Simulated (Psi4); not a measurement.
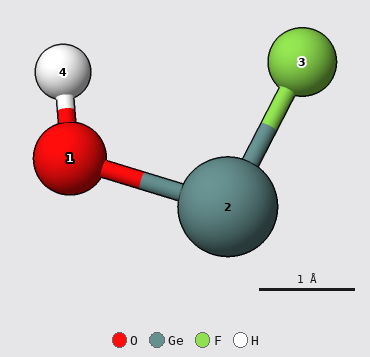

Fig. 1: The input geometry (ball-and-stick view, seen at a tilt; atoms are numbered from 1 in the order of the input). Sticks mark near contacts. Bond lengths as drawn: F–Ge 1.77 Å, Ge–O 1.77 Å and H–O 0.96 Å.

## Single-point calculation, with input and output: GeHOF

- system: GeHOF, SMILES [OH][Ge][F]
- method: SCS-MP2/aug-cc-pV(T+d)Z, RHF (Psi4 1.11)

The geometry comes from this level: PBE0-D4/def2-TZVP.

The input (job.py)
```python
import psi4

psi4.set_memory(1600000000)
psi4.set_num_threads(1)
psi4.set_output_file('run.log', False)

with open('fgeho.xyz') as f:
    atoms = ''.join(f.readlines()[2:])
geom = psi4.geometry('0 1\n' + atoms + '')

psi4.set_options({
    'basis': 'aug-cc-pV(T+d)Z',
    'scf_type': 'df',
    'freeze_core': True,
    'mp2_type': 'df',
    'guess': 'sapgau',
    'maxiter': 50,
})

e = psi4.energy("scs-mp2", molecule=geom)
print(f'scs-mp2 energy: {e:.10f} Eh')
```

File fgeho.xyz
```
4
FGeHO
O     -0.819700     0.539200    -0.381100
Ge    -0.389900    -0.693000     0.815800
F      1.336900    -0.758800     0.447800
H     -0.071800     0.852400    -0.902700
```

Hardware: 1 thread of Intel Xeon @ 2.50GHz (Skylake/Cascade Lake), 64 GiB of memory available, shared host.

Launched with:
```bash
python job.py
```

Log
```
h
    h
    h

    -----------------------------------------------------------------------

    Memory:     1.5 GiB
    Threads:    1
                ecpint, einsums, f̶o̶r̶t̶e̶, gauxc, gcp, g̶d̶m̶a̶, geometric, g̶p̶u̶_̶d̶f̶c̶c̶,
                i̶n̶t̶e̶g̶r̶a̶t̶o̶r̶x̶x̶, i̶p̶i̶, libefp, m̶d̶i̶, m̶p̶2̶d̶, m̶r̶c̶c̶, ooo,
                o̶p̶e̶n̶f̶e̶r̶m̶i̶o̶n̶p̶s̶i̶4̶, pcmsolver, p̶s̶i̶4̶f̶o̶c̶k̶c̶i̶, p̶s̶i̶x̶a̶s̶,
                p̶y̶e̶i̶n̶s̶u̶m̶s̶, r̶e̶s̶p̶, s̶i̶m̶i̶n̶t̶, s̶n̶s̶m̶p̶2̶,
                v̶2̶r̶d̶m̶_̶c̶a̶s̶s̶c̶f̶

   => Loading Basis Set <=

    Name: AUG-CC-PV(T+D)Z
    Role: ORBITAL
    Keyword: BASIS

         ---------------------------------------------------------
                                   SCF
                              RHF Reference
                        1 Threads,   1525 MiB Core
         ---------------------------------------------------------

  ==> Geometry <==

    Molecular point group: c1
    Full point group: C1

    Geometry (in Angstrom), charge = 0, multiplicity = 1:

       Center              X                  Y                   Z               Mass
    ------------   -----------------  -----------------  -----------------  -----------------
         O           -0.668626994219     1.050104757049    -0.943378487317    15.994914619570
         GE          -0.238826994219    -0.182095242951     0.253521512683    73.921177761000
         F            1.487973005781    -0.247895242951    -0.114478487317    18.998403162730
         H            0.079273005781     1.363304757049    -1.464978487317     1.007825032230

  Running in c1 symmetry.

  Rotational constants: A =      0.47511  B =      0.26980  C =      0.17208 [cm^-1]
  Rotational constants: A =  14243.35555  B =   8088.26802  C =   5158.78646 [MHz]
  Nuclear repulsion =  190.671197254104499

  Charge       = 0
  Multiplicity = 1
  Electrons    = 50
  Nalpha       = 25
  Nbeta        = 25

  ==> Algorithm <==

  SCF Algorithm Type is DF.
  DIIS enabled.
  MOM disabled.
  Fractional occupation disabled.
  Guess Type is SAPGAU.
  Energy threshold   = 1.00e-08
  Density threshold  = 1.00e-08
  Integral threshold = 1.00e-12

  ==> Primary Basis <==

  Basis Set: AUG-CC-PV(T+D)Z
    Blend: AUG-CC-PV(T+D)Z
    Number of shells: 56
    Number of basis functions: 174
    Number of Cartesian functions: 204
    Spherical Harmonics?: true
    Max angular momentum: 3

   => Loading Basis Set <=

    Name: (AUG-CC-PV(T+D)Z AUX)
    Role: JKFIT
    Keyword: DF_BASIS_SCF

   => Loading Basis Set <=

    Name: SAP_HELFEM_LARGE
    Role: ORBITAL
    Keyword: SAPGAU_BASIS

  ==> Integral Setup <==

  DFHelper Memory: AOs need 0.121 GiB; user supplied 1.118 GiB.
  SCF_SUBTYPE=INCORE selected. In-core MEM_DF algorithm will be used.
  Using in-core AOs.

  ==> MemDFJK: Density-Fitted J/K Matrices <==

    J tasked:                   Yes
    K tasked:                   Yes
    wK tasked:                   No
    Memory [MiB]:              1144
    Algorithm:                 Core
    Schwarz Cutoff:           1E-12
    Mask sparsity (%):       0.0793
    Fitting Condition:        1E-10

   => Auxiliary Basis Set <=

  Basis Set: (AUG-CC-PV(T+D)Z AUX)
    Blend: AUG-CC-PVTZ-JKFIT
    Number of shells: 132
    Number of basis functions: 502
    Number of Cartesian functions: 646
    Spherical Harmonics?: true
    Max angular momentum: 4

  Minimum eigenvalue in the overlap matrix is 2.1897621469E-04.
  Reciprocal condition number of the overlap matrix is 2.9205532291E-05.
    Using symmetric orthogonalization.

  ==> Pre-Iterations <==

   -------------------------------------------------------
    Irrep   Nso     Nmo     Nalpha   Nbeta   Ndocc  Nsocc
   -------------------------------------------------------
     A        174     174      25      25      25       0
   -------------------------------------------------------
    Total     174     174      25      25      25       0
   -------------------------------------------------------

  ==> Iterations <==

                           Total Energy        Delta E     RMS |[F,P]|

   @DF-RHF iter   1: -2249.85377479759472   -2.24985e+03   7.87887e-03 DIIS/ADIIS
   @DF-RHF iter   2: -2250.09604907599805   -2.42274e-01   5.61866e-03 DIIS/ADIIS
   @DF-RHF iter   3: -2250.42223999745829   -3.26191e-01   9.33549e-04 DIIS/ADIIS
   @DF-RHF iter   4: -2250.43242535214813   -1.01854e-02   2.14168e-04 DIIS/ADIIS
   @DF-RHF iter   5: -2250.43323962225668   -8.14270e-04   8.74834e-05 DIIS
   @DF-RHF iter   6: -2250.43338620963732   -1.46587e-04   2.56320e-05 DIIS
   @DF-RHF iter   7: -2250.43341209199843   -2.58824e-05   7.86987e-06 DIIS
   @DF-RHF iter   8: -2250.43341478911043   -2.69711e-06   3.01625e-06 DIIS
   @DF-RHF iter   9: -2250.43341511341214   -3.24302e-07   7.72546e-07 DIIS
   @DF-RHF iter  10: -2250.43341514502936   -3.16172e-08   1.54175e-07 DIIS
   @DF-RHF iter  11: -2250.43341514623989   -1.21054e-09   4.25109e-08 DIIS
   @DF-RHF iter  12: -2250.43341514632402   -8.41283e-11   9.74272e-09 DIIS
  Energy and wave function converged.

  ==> Post-Iterations <==

    Orbital Energies [Eh]
    ---------------------

    Doubly Occupied:

       1A   -405.277180     2A    -52.180359     3A    -46.267717
       4A    -46.266510     5A    -46.265569     6A    -26.260293
       7A    -20.571154     8A     -7.227068     9A     -5.202774
      10A     -5.198745    11A     -5.195301    12A     -1.687446
      13A     -1.679955    14A     -1.678033    15A     -1.673195
      16A     -1.668286    17A     -1.532159    18A     -1.330395
      19A     -0.743149    20A     -0.676954    21A     -0.633413
      22A     -0.622781    23A     -0.548021    24A     -0.518972
      25A     -0.408309

    Virtual:

      26A      0.017075    27A      0.038728    28A      0.044459
      29A      0.046069    30A      0.072592    31A      0.082930
      32A      0.126282    33A      0.142828    34A      0.151058
      35A      0.155573    36A      0.162511    37A      0.170316
      38A      0.176864    39A      0.211217    40A      0.216157
      41A      0.239430    42A      0.269182    43A      0.282969
      44A      0.285850    45A      0.310416    46A      0.312034
      47A      0.347889    48A      0.382014    49A      0.384809
      50A      0.398687    51A      0.418475    52A      0.449981
      53A      0.475183    54A      0.485264    55A      0.501102
      56A      0.513364    57A      0.530810    58A      0.561103
      59A      0.574871    60A      0.590597    61A      0.604581
      62A      0.629026    63A      0.647128    64A      0.679561
      65A      0.743429    66A      0.776666    67A      0.807721
      68A      0.831091    69A      0.835977    70A      0.881347
      71A      0.901205    72A      0.943848    73A      0.990437
      74A      1.001731    75A      1.050919    76A      1.078108
      77A      1.085996    78A      1.096068    79A      1.112882
      80A      1.121647    81A      1.138243    82A      1.262648
      83A      1.285024    84A      1.293266    85A      1.388186
      86A      1.390987    87A      1.423481    88A      1.440821
      89A      1.453451    90A      1.455777    91A      1.476347
      92A      1.489208    93A      1.515657    94A      1.537451
      95A      1.592079    96A      1.596115    97A      1.666306
      98A      1.684701    99A      1.700011   100A      1.724214
     101A      1.790940   102A      1.851318   103A      1.923218
     104A      1.976968   105A      2.009636   106A      2.099824
     107A      2.241179   108A      2.296056   109A      2.354435
     110A      2.376315   111A      2.435686   112A      2.447321
     113A      2.590804   114A      2.631676   115A      2.704170
     116A      2.739618   117A      2.802666   118A      2.872250
     119A      2.922269   120A      2.952333   121A      2.974350
     122A      2.991883   123A      3.043483   124A      3.059650
     125A      3.091314   126A      3.156656   127A      3.160526
     128A      3.282887   129A      3.440557   130A      3.512007
     131A      3.552367   132A      3.815362   133A      3.853521
     134A      4.168390   135A      4.315186   136A      4.357856
     137A      4.411932   138A      4.528783   139A      4.610165
     140A      4.761973   141A      4.937205   142A      5.265733
     143A      5.351948   144A      5.465093   145A      5.483015
     146A      5.627317   147A      5.769479   148A      6.308099
     149A      6.673461   150A      6.743873   151A      6.785651
     152A      6.815379   153A      7.177952   154A      7.221680
     155A      7.236519   156A      7.311124   157A      7.328129
     158A      7.471236   159A      7.703820   160A      8.196568
     161A      8.877443   162A      8.906094   163A      8.927200
     164A      8.974215   165A      9.127379   166A      9.180496
     167A      9.197025   168A      9.414256   169A      9.453554
     170A      9.497934   171A      9.544068   172A      9.562147
     173A     14.171001   174A     14.819378

    Final Occupation by Irrep:
              A
    DOCC [    25 ]
    NA   [    25 ]
    NB   [    25 ]

  @DF-RHF Final Energy: -2250.43341514632402

   => Energetics <=

    Nuclear Repulsion Energy =            190.6711972541044986
    One-Electron Energy =               -3519.5817529997630118
    Two-Electron Energy =                1078.4771405993349163
    Total Energy =                      -2250.4334151463235685

Computation Completed

Properties will be evaluated at   0.000000,   0.000000,   0.000000 [a0]

Properties computed using the SCF density matrix

 Multipole Moments:

 ------------------------------------------------------------------------------------
     Multipole            Electronic (a.u.)      Nuclear  (a.u.)        Total (a.u.)
 ------------------------------------------------------------------------------------

 L = 1.  Multiply by 2.5417464519 to convert [e a0] to [Debye]
 Dipole X            :         -1.1592740            0.9062187           -0.2530553
 Dipole Y            :         -3.2967450            3.2239443           -0.0728007
 Dipole Z            :          3.7876991           -3.6464616            0.1412376
 Magnitude           :                                                    0.2988059

 ------------------------------------------------------------------------------------

	total time  =          6 seconds =       0.10 minutes
 MINTS: Wrapper to libmints.

   Calculation information:
      Number of threads:                 1
      Number of atoms:                   4
      Number of AO shells:              56
      Number of SO shells:              56
      Number of primitives:            194
      Number of atomic orbitals:       204
      Number of basis functions:       174

      Number of irreps:                  1
      Integral cutoff                 1.00e-12
      Number of functions per irrep: [ 174 ]

 OEINTS: Overlap, kinetic, potential, dipole, and quadrupole integrals
         stored in file 35.

      Computing two-electron integrals...done
      Computed 111509835 non-zero two-electron integrals.
        Stored in file 33.

  Module OCC Options:
  ----------------------------------------------------------------------------
  ACTIVE                        => (empty)
  BASIS_RELATIVISTIC            => (empty)
  BENCH                         => (empty)
  CACHELEVEL                    => (empty)
  CCL_ENERGY                    => (empty)
  CC_MAXITER                    => (empty)
  CC_TYPE                       => (empty)
  CEPA_OS_SCALE                 => (empty)
  CEPA_SOS_SCALE                => (empty)
  CEPA_SS_SCALE                 => (empty)
  CEPA_TYPE                     => (empty)
  CI_TYPE                       => (empty)
  CUBEPROP_BASIS_FUNCTIONS      => (empty)
  CUBEPROP_FILEPATH             => (empty)
  CUBEPROP_ISOCONTOUR_THRESHOLD => (empty)
  CUBEPROP_ORBITALS             => (empty)
  CUBEPROP_TASKS                => (empty)
  CUBIC_BASIS_TOLERANCE         => (empty)
  CUBIC_BLOCK_MAX_POINTS        => (empty)
  CUBIC_GRID_OVERAGE            => (empty)
  CUBIC_GRID_SPACING            => (empty)
  CUTOFF                        => (empty)
  DDX                           => (empty)
  DEBUG                         => (empty)
  DERTYPE                       => (empty)
  DF_BASIS_CC                   => (empty)
  DIE_IF_NOT_CONVERGED          => (empty)
  DIIS_MAX_VECS                 => (empty)
  DIIS_MIN_VECS                 => (empty)
  DKH_ORDER                     => (empty)
  DOCC                          => (empty)
  DO_DIIS                       => (empty)
  DO_LEVEL_SHIFT                => (empty)
  DO_SCS                        => (empty)
  DO_SOS                        => (empty)
  E3_SCALE                      => (empty)
  EA_POLES                      => (empty)
  EKT_EA                        => (empty)
  EKT_IP                        => (empty)
  EP_EA_POLES                   => (empty)
  EP_IP_POLES                   => (empty)
  EP_MAXITER                    => (empty)
  EXTERNAL_POTENTIAL_SYMMETRY   => (empty)
  E_CONVERGENCE                 => 1e-06           !
  FREEZE_CORE                   => 1               !
  FREEZE_CORE_POLICY            => (empty)
  FROZEN_DOCC                   => (empty)
  FROZEN_UOCC                   => (empty)
  INTEGRAL_PACKAGE              => (empty)
  IP_POLES                      => (empty)
  LEVEL_SHIFT                   => (empty)
  LITERAL_CFOUR                 => (empty)
  LS_THC_BASIS_TOLERANCE        => (empty)
  LS_THC_DF                     => (empty)
  LS_THC_PRUNING_SCHEME         => (empty)
  LS_THC_RADIAL_POINTS          => (empty)
  LS_THC_SPHERICAL_POINTS       => (empty)
  LS_THC_S_EPSILON              => (empty)
  LS_THC_WEIGHTS_TOLERANCE      => (empty)
  MAT_NUM_COLUMN_PRINT          => (empty)
  MAX_MOGRAD_CONVERGENCE        => (empty)
  MAX_RADIAL_MOMENT             => (empty)
  MBIS_D_CONVERGENCE            => (empty)
  MBIS_MAXITER                  => (empty)
  MBIS_PRUNING_SCHEME           => (empty)
  MBIS_RADIAL_POINTS            => (empty)
  MBIS_SPHERICAL_POINTS         => (empty)
  MOGRAD_DAMPING                => (empty)
  MOLDEN_WITH_VIRTUAL           => (empty)
  MO_MAXITER                    => (empty)
  MO_READ                       => (empty)
  MO_STEP_MAX                   => (empty)
  MO_WRITE                      => (empty)
  MP2_OS_SCALE                  => (empty)
  MP2_SOS_SCALE                 => (empty)
  MP2_SOS_SCALE2                => (empty)
  MP2_SS_SCALE                  => (empty)
  MP2_TYPE                      => DF              !
  MP_TYPE                       => (empty)
  NAT_ORBS                      => (empty)
  NUM_FROZEN_DOCC               => (empty)
  NUM_FROZEN_UOCC               => (empty)
  NUM_GPUS                      => (empty)
  OCC_ORBS_PRINT                => (empty)
  OEPROP                        => (empty)
  OPT_METHOD                    => (empty)
  ORBITAL_OPTIMIZER_PACKAGE     => (empty)
  ORB_OPT                       => FALSE           !
  ORB_RESP_SOLVER               => (empty)
  ORTH_TYPE                     => (empty)
  OS_SCALE                      => (empty)
  PARENT_SYMMETRY               => (empty)
  PCG_BETA_TYPE                 => (empty)
  PCG_CONVERGENCE               => (empty)
  PCG_MAXITER                   => (empty)
  PCM                           => (empty)
  PE                            => (empty)
  PRINT                         => (empty)
  PRINT_NOONS                   => (empty)
  PROPERTIES                    => (empty)
  PROPERTIES_ORIGIN             => (empty)
  PUREAM                        => (empty)
  QC_MODULE                     => (empty)
  RAS1                          => (empty)
  RAS2                          => (empty)
  RAS3                          => (empty)
  RAS4                          => (empty)
  RELATIVISTIC                  => (empty)
  RELAXED                       => (empty)
  REMP_A                        => (empty)
  RESTRICTED_DOCC               => (empty)
  RESTRICTED_UOCC               => (empty)
  RMS_MOGRAD_CONVERGENCE        => (empty)
  R_CONVERGENCE                 => (empty)
  SCF_TYPE                      => DF              !
  SCREENING                     => (empty)
  SCS_TYPE                      => (empty)
  SOCC                          => (empty)
  SOS_TYPE                      => (empty)
  SPIN_SCALE_TYPE               => SCS             !
  SS_SCALE                      => (empty)
  SYMMETRIZE                    => (empty)
  TPDM_ABCD_TYPE                => (empty)
  WFN                           => (empty)
  WFN_TYPE                      => OMP2            !
  WRITER_FILE_LABEL             => (empty)
  ZORA_BASIS_TOLERANCE          => (empty)
  ZORA_NR_DEBUG                 => (empty)
  ZORA_PRUNING_SCHEME           => (empty)
  ZORA_RADIAL_POINTS            => (empty)
  ZORA_SPHERICAL_POINTS         => (empty)

 ==============================================================================
 ==============================================================================
 ==============================================================================

                             MP2

 ==============================================================================
 ==============================================================================
 ==============================================================================

	MO spaces per irreps...

	IRREP   FC    OCC   VIR  FV
	==============================
	   A    11    14   149    0
	==============================

	Memory is   1600 MB
	Cost of iabc is    624 MB
	Cost of abcd is   3760 MB
	Switching to the incore algorithm for iabc..
	Switching to the out of core algorithm for abcd..

	Computing MP2 energy using SCF MOs (Canonical MP2)...
	==============================================================================
	Nuclear Repulsion Energy (a.u.)    :   190.67119725410450
	SCF Energy (a.u.)                  : -2250.43341514632402
	REF Energy (a.u.)                  : -2250.43341514632402
	Alpha-Alpha Contribution (a.u.)    :    -0.09283290639038
	Alpha-Beta Contribution (a.u.)     :    -0.50452926761296
	Beta-Beta Contribution (a.u.)      :    -0.09283290639038
	Scaled_SS Correlation Energy (a.u.):    -0.06188860426025
	Scaled_OS Correlation Energy (a.u.):    -0.60543512113555
	SCS-MP2 Total Energy (a.u.)        : -2251.10073887171984
	SOS-MP2 Total Energy (a.u.)        : -2251.03885026745957
	SCSN-MP2 Total Energy (a.u.)       : -2250.76018697681820
	SCS-MP2-VDW Total Energy (a.u.)    : -2251.17204551525856
	SOS-PI-MP2 Total Energy (a.u.)     : -2251.13975612098238
	MP2 Correlation Energy (a.u.)      :    -0.69019508039371
	MP2 Total Energy (a.u.)            : -2251.12361022671757
	==============================================================================

	total time  =         21 seconds =       0.35 minutes
```

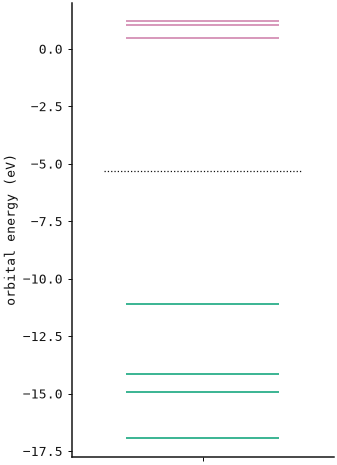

Fig. 2: Orbital energies near the frontier (SCF reference); the dotted line parts filled from empty levels, and levels within 0.02 eV of each other stand side by side. Highest filled −11.11 eV, lowest empty 0.46 eV, 11.57 eV apart.

Key numbers

- outcome: converged
- total energy: −2251.100739 hartree
- SCF energy: −2250.433415 hartree
- MP2 energy: −2251.123610 hartree
- correlation energy: −0.667324 hartree
- basis functions: 174
- HOMO of the SCF reference: −11.11 eV
- LUMO of the SCF reference: 0.46 eV
- wall time: 71 s
- peak memory: 1.7 GiB

Settings chosen away from the usual ones: guess set to sapgau.
